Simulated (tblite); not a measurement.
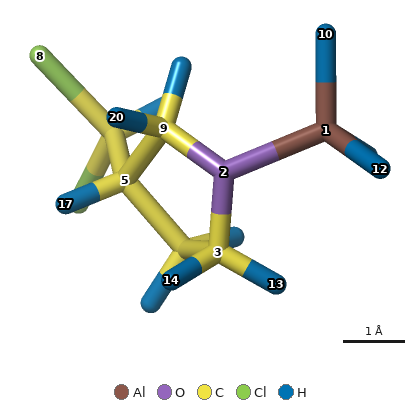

*The input geometry (stick view, seen at a tilt; atoms are numbered from 1 in the order of the input). Sticks mark near contacts.*

Bond lengths as drawn: Al–H 1.59 to 1.60 Å, Al–O 1.82 Å, C–C 1.51 to 1.53 Å, C–Cl 1.79 Å, C–H 1.08 to 1.12 Å and C–O 1.37 Å.

# Geometry relaxation of C$_{5}$H$_{11}$AlCl$_{2}$O

C$_{5}$H$_{11}$AlCl$_{2}$O, computed with GFN2-xTB geometry optimisation, gas phase (tblite 0.8.0).

It belongs to a series of runs on one base structure; here: H on C replaced by CHCl2.

## Input file
```
{"job": {"kind": "relax", "xc": "GFN2-xTB", "basis": "xTB"}, "charge": 0, "multiplicity": 1}
Al     2.291100     0.452300     0.907200
O      1.154500    -0.701200     0.065700
C      0.943200    -0.405800    -1.254100
C     -0.372000     0.384500    -1.277000
C     -1.152900    -0.399400    -0.221500
C     -2.156300     0.465700     0.518800
Cl    -3.297000     1.138100    -0.691700
Cl    -3.044200    -0.565000     1.685200
C     -0.055100    -0.887800     0.691300
H      2.237800     0.279700     2.483500
H      1.998800     1.977900     0.533400
H      3.750700     0.135700     0.360700
H      1.750500     0.186500    -1.703500
H      0.780800    -1.368800    -1.788800
H     -0.212500     1.435800    -1.001900
H     -0.923900     0.295800    -2.204900
H     -1.670500    -1.252500    -0.704500
H     -1.704300     1.285200     1.075500
H     -0.133700    -0.465100     1.721500
H     -0.190200    -1.981000     0.801800
```

The first line tells a small driver script what to run in tblite; the rest is the geometry in Å.

Run on 1 CPU thread, shared host.

Run as:
```bash
OMP_NUM_THREADS=1 python <driver script> task.json out
```

## Log
```
step      E/eV     max force
  0    -831.91657    2.865
  1    -832.21610    2.181
  2    -832.40424    1.189
  3    -832.52153    0.865
  4    -832.56899    0.525
  5    -832.59197    0.339
  6    -832.60617    0.333
  7    -832.62111    0.293
  8    -832.63035    0.185
  9    -832.63655    0.201
 10    -832.64322    0.249
 11    -832.65023    0.257
 12    -832.65601    0.229
 13    -832.66000    0.119
 14    -832.66253    0.156
 15    -832.66432    0.121
 16    -832.66575    0.099
 17    -832.66725    0.094
 18    -832.66921    0.180
 19    -832.67152    0.201
 20    -832.67360    0.127
 21    -832.67518    0.095
 22    -832.67648    0.093
 23    -832.67780    0.128
 24    -832.67920    0.100
 25    -832.68074    0.090
 26    -832.68252    0.108
 27    -832.68451    0.160
 28    -832.68627    0.132
 29    -832.68752    0.084
 30    -832.68852    0.074
 31    -832.68968    0.133
 32    -832.69112    0.163
 33    -832.69265    0.121
 34    -832.69399    0.081
 35    -832.69506    0.072
 36    -832.69603    0.109
 37    -832.69705    0.100
 38    -832.69812    0.082
 39    -832.69917    0.072
 40    -832.70013    0.087
 41    -832.70095    0.083
 42    -832.70161    0.072
 43    -832.70215    0.058
 44    -832.70259    0.050
 45    -832.70296    0.054
 46    -832.70333    0.045
 47    -832.70371    0.047
 48    -832.70409    0.047
 49    -832.70442    0.046
 50    -832.70474    0.039
 51    -832.70512    0.047
 52    -832.70570    0.064
 53    -832.70649    0.087
 54    -832.70733    0.112
 55    -832.70817    0.070
 56    -832.70902    0.075
 57    -832.71018    0.103
 58    -832.71190    0.129
 59    -832.71409    0.130
 60    -832.71628    0.115
 61    -832.71838    0.103
 62    -832.72035    0.101
 63    -832.72165    0.129
 64    -832.72321    0.097
 65    -832.72446    0.071
 66    -832.72610    0.078
 67    -832.72683    0.077
 68    -832.72836    0.102
 69    -832.72936    0.087
 70    -832.73045    0.090
 71    -832.73149    0.084
 72    -832.73262    0.097
 73    -832.73393    0.123
 74    -832.73546    0.120
 75    -832.73804    0.155
 76    -832.73932    0.147
 77    -832.74108    0.119
 78    -832.74262    0.090
 79    -832.74379    0.087
 80    -832.74466    0.068
 81    -832.74526    0.054
 82    -832.74592    0.057
 83    -832.74649    0.052
 84    -832.74727    0.066
 85    -832.74819    0.063
 86    -832.74878    0.061
 87    -832.74948    0.061
 88    -832.75018    0.069
 89    -832.75093    0.061
 90    -832.75171    0.052
 91    -832.75253    0.054
 92    -832.75326    0.051
 93    -832.75383    0.041
 94    -832.75424    0.046
 95    -832.75458    0.041
 96    -832.75489    0.038
 97    -832.75520    0.037
 98    -832.75548    0.041
 99    -832.75573    0.029
100    -832.75594    0.030
101    -832.75618    0.033
102    -832.75653    0.042
103    -832.75704    0.052
104    -832.75772    0.056
105    -832.75844    0.062
106    -832.75913    0.062
107    -832.75983    0.061
108    -832.76054    0.060
109    -832.76112    0.055
110    -832.76144    0.032
111    -832.76160    0.027
112    -832.76171    0.027
113    -832.76182    0.022
114    -832.76191    0.018
115    -832.76197    0.014
116    -832.76201    0.011
117    -832.76203    0.011
118    -832.76204    0.010
```

## Trajectory as extended XYZ (Å, eV, eV/Å), 5 of the 119 frames kept, from step=0 to step=118
```
20
Properties=species:S:1:pos:R:3:forces:R:3 step=0 energy=-831.91657
Al    2.2911    0.4523    0.9072    2.0740   1.5700   1.1070
O     1.1545   -0.7012    0.0657    1.4290   0.9220   1.0660
C     0.9432   -0.4058   -1.2541   -0.9070   0.0040  -2.1330
C    -0.3720    0.3845   -1.2770   -0.0740  -0.3160  -0.1150
C    -1.1529   -0.3994   -0.2215   -0.4820   0.5940  -0.1540
C    -2.1563    0.4657    0.5188   -0.5140  -0.3640  -0.3170
Cl   -3.2970    1.1381   -0.6917    0.0520   0.0120   0.3310
Cl   -3.0442   -0.5650    1.6852    0.0190   0.2120  -0.0790
C    -0.0551   -0.8878    0.6913   -1.3730  -2.0370   1.4750
H     2.2378    0.2797    2.4835   -0.5460  -0.4600  -0.2350
H     1.9988    1.9779    0.5334   -0.5930  -0.3250  -0.3010
H     3.7507    0.1357    0.3607   -0.4240  -0.4830  -0.3210
H     1.7505    0.1865   -1.7035    0.1640  -0.3040   0.3020
H     0.7808   -1.3688   -1.7888    0.2830   0.3650  -0.1570
H    -0.2125    1.4358   -1.0019   -0.0160  -0.3190   0.0040
H    -0.9239    0.2958   -2.2049    0.2590   0.3340  -0.3650
H    -1.6705   -1.2525   -0.7045    0.0740   0.4410   0.2560
H    -1.7043    1.2852    1.0755    0.0290   0.0650  -0.0520
H    -0.1337   -0.4651    1.7215    0.5210   0.0880  -0.6070
H    -0.1902   -1.9810    0.8018    0.0220   0.0010   0.2970
20
Properties=species:S:1:pos:R:3:forces:R:3 step=30 energy=-832.68852
Al    2.4329    0.5966    0.9419   -0.0260   0.0020   0.0210
O     1.1358   -0.5227    0.1860    0.0310   0.0410   0.0280
C     0.9699   -0.3473   -1.2049    0.0080  -0.0100  -0.0310
C    -0.3925    0.3234   -1.3045    0.0230  -0.0110  -0.0230
C    -1.1941   -0.4227   -0.2225    0.0260  -0.0020  -0.0090
C    -2.1651    0.4866    0.5087    0.0200  -0.0180   0.0240
Cl   -3.3278    1.1785   -0.6397   -0.0330   0.0350  -0.0060
Cl   -3.0408   -0.4430    1.7486   -0.0230   0.0120   0.0210
C    -0.0959   -0.9749    0.7143    0.0020  -0.0310   0.0200
H     2.1164    0.1387    2.4132    0.0430   0.0180   0.0410
H     1.9366    2.0242    0.4746   -0.0340  -0.0020  -0.0030
H     3.6481    0.0026    0.1450    0.0570  -0.0300   0.0130
H     1.8065    0.2627   -1.5504   -0.0410   0.0480  -0.0310
H     0.9851   -1.3197   -1.7096   -0.0050  -0.0220  -0.0180
H    -0.2913    1.3769   -1.0394    0.0000  -0.0110   0.0140
H    -0.8429    0.2483   -2.2900   -0.0020  -0.0300  -0.0170
H    -1.7633   -1.2417   -0.6705    0.0180  -0.0100   0.0230
H    -1.6560    1.3109    1.0131    0.0020   0.0330   0.0030
H    -0.1618   -0.5977    1.7362   -0.0480   0.0110  -0.0030
H    -0.1050   -2.0690    0.7469   -0.0180  -0.0230  -0.0680
20
Properties=species:S:1:pos:R:3:forces:R:3 step=59 energy=-832.71409
Al    2.4032    0.6205    1.0043   -0.0910   0.0580   0.0720
O     1.0865   -0.4425    0.2173    0.1200  -0.0100   0.0020
C     0.9748   -0.2830   -1.1803   -0.0240  -0.0220  -0.1120
C    -0.4495    0.2271   -1.3780    0.0180   0.0170  -0.0130
C    -1.2227   -0.4500   -0.2233   -0.0420   0.0420  -0.0450
C    -2.0697    0.5515    0.5488   -0.0270   0.0110   0.0150
Cl   -3.2433    1.3275   -0.5426    0.0250  -0.0140   0.0260
Cl   -2.9556   -0.2684    1.8599    0.0400   0.0130  -0.0370
C    -0.1055   -1.0583    0.6511   -0.0030  -0.0150   0.0000
H     2.0691    0.1858    2.4824    0.0050   0.0110  -0.0230
H     1.9007    2.0367    0.4949    0.0160  -0.0050   0.0080
H     3.6532    0.0164    0.2679    0.0150  -0.0190  -0.0210
H     1.7546    0.4084   -1.5061   -0.0410   0.0400   0.0640
H     1.1147   -1.2473   -1.6803    0.0490  -0.0720   0.0220
H    -0.4755    1.3122   -1.2681    0.0040  -0.0470   0.0280
H    -0.8412   -0.0308   -2.3608   -0.0340   0.0040   0.0860
H    -1.8788   -1.2370   -0.5981   -0.0420  -0.0130  -0.0130
H    -1.4665    1.3414    1.0036    0.0300  -0.0060  -0.0050
H    -0.2175   -0.8582    1.7190   -0.0010  -0.0160  -0.0820
H    -0.0361   -2.1412    0.4854   -0.0160   0.0430   0.0310
20
Properties=species:S:1:pos:R:3:forces:R:3 step=88 energy=-832.75018
Al    2.1341    0.6875    1.1465   -0.0070   0.0090  -0.0020
O     1.0456   -0.4721    0.1613    0.0070  -0.0040  -0.0020
C     0.9622   -0.2192   -1.2288   -0.0080  -0.0040  -0.0030
C    -0.5292    0.0250   -1.5029    0.0060  -0.0170   0.0310
C    -1.2385   -0.4872   -0.2305    0.0280  -0.0210  -0.0210
C    -1.7396    0.6677    0.6312    0.0240  -0.0160  -0.0330
Cl   -2.8885    1.6781   -0.2725   -0.0050   0.0020   0.0180
Cl   -2.5467    0.0411    2.0854   -0.0040   0.0000   0.0000
C    -0.1031   -1.2132    0.5023    0.0160  -0.0100  -0.0050
H     1.5900    0.2791    2.5669    0.0200  -0.0350  -0.0170
H     1.6336    2.0738    0.5607   -0.0060   0.0060  -0.0080
H     3.5074    0.1342    0.6070   -0.0140   0.0440   0.0190
H     1.5923    0.6472   -1.4383    0.0180  -0.0150   0.0020
H     1.3381   -1.0875   -1.7804   -0.0040  -0.0080  -0.0070
H    -0.7315    1.0835   -1.6533   -0.0050  -0.0120  -0.0210
H    -0.8638   -0.5208   -2.3822    0.0030   0.0200  -0.0260
H    -2.0654   -1.1608   -0.4635   -0.0070   0.0590   0.0350
H    -0.9060    1.3022    0.9564   -0.0300   0.0210   0.0080
H    -0.1975   -1.2037    1.5864   -0.0140  -0.0080   0.0480
H     0.0013   -2.2442    0.1453   -0.0170  -0.0140  -0.0160
20
Properties=species:S:1:pos:R:3:forces:R:3 step=118 energy=-832.76204
Al    2.0756    0.7110    1.1401    0.0010  -0.0020   0.0040
O     1.0603   -0.5281    0.1647    0.0020   0.0010  -0.0010
C     0.9835   -0.2798   -1.2262    0.0000  -0.0010  -0.0010
C    -0.4949    0.0344   -1.4948    0.0000  -0.0020   0.0020
C    -1.2237   -0.4701   -0.2306    0.0000  -0.0010   0.0060
C    -1.7128    0.6906    0.6291   -0.0020   0.0030   0.0010
Cl   -2.8812    1.6828   -0.2704    0.0050   0.0060  -0.0020
Cl   -2.4999    0.0763    2.0999   -0.0090  -0.0030  -0.0010
C    -0.1129   -1.2320    0.5045    0.0050   0.0000   0.0030
H     1.6472    0.1801    2.5576    0.0030   0.0000  -0.0060
H     1.4239    2.0649    0.6260   -0.0040   0.0020  -0.0020
H     3.4702    0.3339    0.5227   -0.0020   0.0000  -0.0020
H     1.6565    0.5516   -1.4445   -0.0010  -0.0010   0.0020
H     1.3123   -1.1709   -1.7730    0.0020   0.0020  -0.0010
H    -0.6492    1.1040   -1.6229   -0.0010  -0.0010  -0.0020
H    -0.8522   -0.4722   -2.3888    0.0000  -0.0010   0.0010
H    -2.0697   -1.1163   -0.4689    0.0000  -0.0020  -0.0020
H    -0.8834    1.3376    0.9391    0.0030  -0.0040   0.0030
H    -0.2116   -1.2218    1.5895    0.0000   0.0010   0.0000
H    -0.0431   -2.2654    0.1439   -0.0030   0.0020   0.0000
```

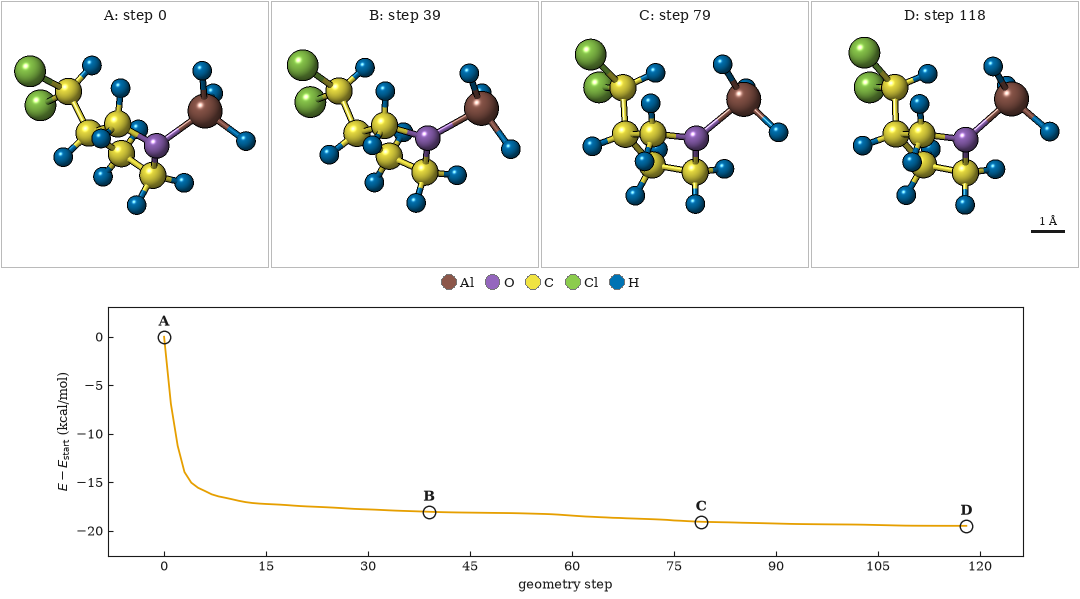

*Frames of the relaxation (ball-and-stick view, seen at a tilt) above the curves, on which the letters mark them (steps are counted from 0).*

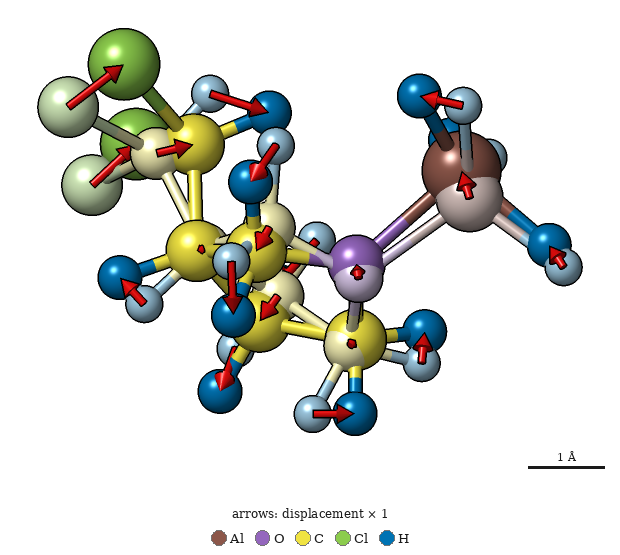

*Start (faint) and end (solid) with the displacements as red arrows, at true length (ball-and-stick view, seen at a tilt). The two geometries are laid on each other by the best rigid fit.*

The largest move after the best rigid fit is that of Cl8, 0.94 Å. By element the largest moves are Cl 0.94 Å, H 0.84 Å, C 0.51 Å, Al 0.41 Å, O 0.22 Å. Distances before and after: Al1–O2 1.825 → 1.876 Å, O2–C3 1.369 → 1.415 Å, C9–H19 1.116 → 1.090 Å, C5–C9 1.509 → 1.535 Å. Among the angles that change: O2–Al1–H10 111.6° → 95.6°, Al1–O2–C9 115.1° → 130.9°, O2–Al1–H11 112.4° → 99.9°. Over 118 geometry steps the energy falls by 19.5 kcal/mol. Largest force component: 2.1 eV/Å at the start, 0.009 eV/Å at the end. (Atoms are counted from 1 in the order of the input.)

## Results in brief

```json
{"quantity": "outcome", "value": "converged"}
{"quantity": "total energy", "value": "−832.7620 eV"}
{"quantity": "wall time", "value": "2.3 s"}
{"quantity": "peak memory", "value": "0.18 GiB"}
```

Hardware used: one thread of Arm Neoverse N1. The machine was shared with other jobs.
